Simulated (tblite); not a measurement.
**AlHSBrCl: energy and gradient calculation**

System: AlHSBrCl, SMILES [SH][Al]([Cl])[Br].
Method: GFN2-xTB, R-SCC (tblite 0.8.0).

The geometry comes from this level: PBE0-D4/def2-TZVP.

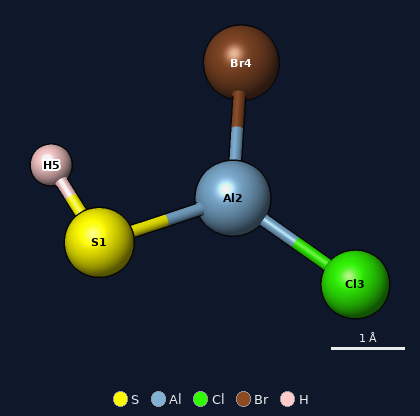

**Figure 1.** The input geometry (ball-and-stick view, seen at a tilt; atoms are numbered from 1 in the order of the input). Sticks mark near contacts.

**Summary**

| quantity | value |
| --- | --- |
| outcome | converged |
| total energy | −13.629022 hartree |
| basis functions | 37 |
| largest force | 1.455 eV/Å |
| HOMO | −11.55 eV |
| LUMO | −7.69 eV |
| dipole moment | 1.83 D |
| hardware | 1 thread of Intel Xeon @ 2.50GHz (Skylake/Cascade Lake), 189 GiB of memory available, shared host |
| wall time | 0.75 s |
| peak memory | 0.067 GiB |

**Input (job.py)**
```python
import json
import numpy as np
from tblite.interface import Calculator

symbols = ["S", "Al", "Cl", "Br", "H"]
numbers = np.array([16, 13, 17, 35, 1])
positions = np.array([  # bohr
    [0.195020, 3.161890, 0.764394],
    [0.431424, -0.882313, 0.285160],
    [2.860856, -2.909989, 2.608389],
    [-1.872341, -2.890147, -2.637680],
    [-1.520852, 3.381287, -1.098687],
])

xtb = Calculator("GFN2-xTB", numbers, positions, charge=0, uhf=0)
xtb.set("accuracy", 0.1)
result = xtb.singlepoint()

print(f"Total energy: {result.get('energy') * 627.5095:.8f} kcal/mol")
eps = np.atleast_2d(result.get("orbital-energies")) * 27.211386
occ = np.atleast_2d(result.get("orbital-occupations"))
filled = occ.sum(axis=0) if eps.shape[0] == 1 else occ[0]
homo = np.nonzero(filled > 0.5)[0].max()
print("  MO   occupation   energy/eV")
for i in range(max(0, homo - 4), min(eps.shape[1], homo + 5)):
    print(f"{i + 1:4d} {filled[i]:10.4f} {eps[0, i]:12.4f}")
mu = result.get("dipole") * 2.541746
print(f"dipole: {np.linalg.norm(mu):.4f} D, components " + " ".join(f"{c:.4f}" for c in mu))
q = result.get("charges")
g = result.get("gradient")
print("atom     charge      dE/dx        dE/dy        dE/dz   (Eh/bohr)")
for i, s in enumerate(symbols):
    print(f"{s:<2}{i + 1:<3} {q[i]:9.4f} {g[i, 0]:12.7f} {g[i, 1]:12.7f} {g[i, 2]:12.7f}")
print(f"gradient norm {np.linalg.norm(g):.6f} Eh/bohr")
out = {k: np.asarray(result.get(k)).tolist() for k in ("energy", "gradient", "charges", "dipole", "orbital-energies", "orbital-occupations")}
out.update(symbols=symbols, positions=(positions * 0.529177210903).tolist())
json.dump(out, open("results.json", "w"))
```

Launched with:
```bash
python job.py
```

**Log**
```
------------------------------------------------------------
  cycle        total energy    energy error   density error
------------------------------------------------------------
      1     -13.33438413014  -1.3377702E+01   4.0454318E-01
      2     -13.56572353616  -2.3133941E-01   4.6922594E-01
      3     -13.61367147522  -4.7947939E-02   3.4610415E-01
      4     -13.57863296291   3.5038512E-02   1.3951330E-01
      5     -13.62793583832  -4.9302875E-02   4.0480107E-02
      6     -13.62828898813  -3.5314980E-04   1.9475479E-02
      7     -13.62854047055  -2.5148243E-04   1.7761067E-02
      8     -13.62879476545  -2.5429490E-04   1.6128286E-02
      9     -13.62839847162   3.9629383E-04   1.4377631E-02
     10     -13.62898664862  -5.8817700E-04   5.4339212E-03
     11     -13.62901385019  -2.7201570E-05   2.8971710E-03
     12     -13.62902131056  -7.4603637E-06   5.0985067E-04
     13     -13.62902147531  -1.6475816E-07   2.2523104E-04
     14     -13.62902109382   3.8149096E-07   3.4462581E-04
     15     -13.62902151969  -4.2586697E-07   6.3370379E-05
     16     -13.62902152831  -8.6226404E-09   1.9169213E-05
     17     -13.62902152898  -6.6637540E-10   1.0277611E-05
     18     -13.62902152875   2.2515501E-10   8.9983784E-06
     19     -13.62902152905  -2.9181635E-10   1.6202270E-06
------------------------------------------------------------

 total:                                   0.027 sec
Total energy: -8552.34048518 kcal/mol
  MO   occupation   energy/eV
   8     2.0000     -12.5856
   9     2.0000     -12.3486
  10     2.0000     -12.1886
  11     2.0000     -11.9399
  12     2.0000     -11.5530
  13     0.0000      -7.6882
  14     0.0000      -5.4678
  15     0.0000      -5.0981
  16     0.0000      -3.4680
dipole: 1.8348 D, components 0.9941 0.8837 1.2639
atom     charge      dE/dx        dE/dy        dE/dz   (Eh/bohr)
S 1     -0.2646    0.0051738   -0.0084425    0.0041936
Al2      0.3919   -0.0170171    0.0160242   -0.0159457
Cl3     -0.1664    0.0110023   -0.0085418    0.0106416
Br4     -0.1572    0.0037629    0.0021850    0.0045761
H 5      0.1963   -0.0029218   -0.0012249   -0.0034656
gradient norm 0.035853 Eh/bohr
```

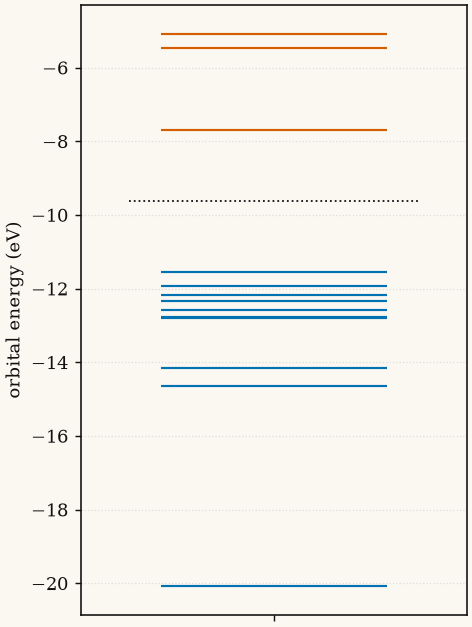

**Figure 2.** Orbital energies near the frontier; the dotted line parts filled from empty levels, and levels within 0.02 eV of each other stand side by side. Highest filled −11.55 eV, lowest empty −7.69 eV, 3.86 eV apart.

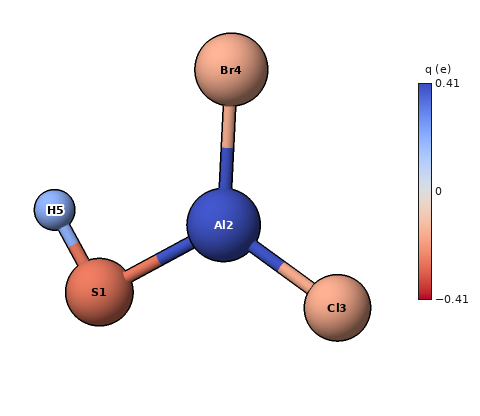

**Figure 3.** Mulliken charges, as the colour of each atom (ball-and-stick view, seen at a tilt; atoms are numbered from 1 in the order of the input). By element: S −0.26, Al +0.39, Cl −0.17, Br −0.16 and H +0.20 e.
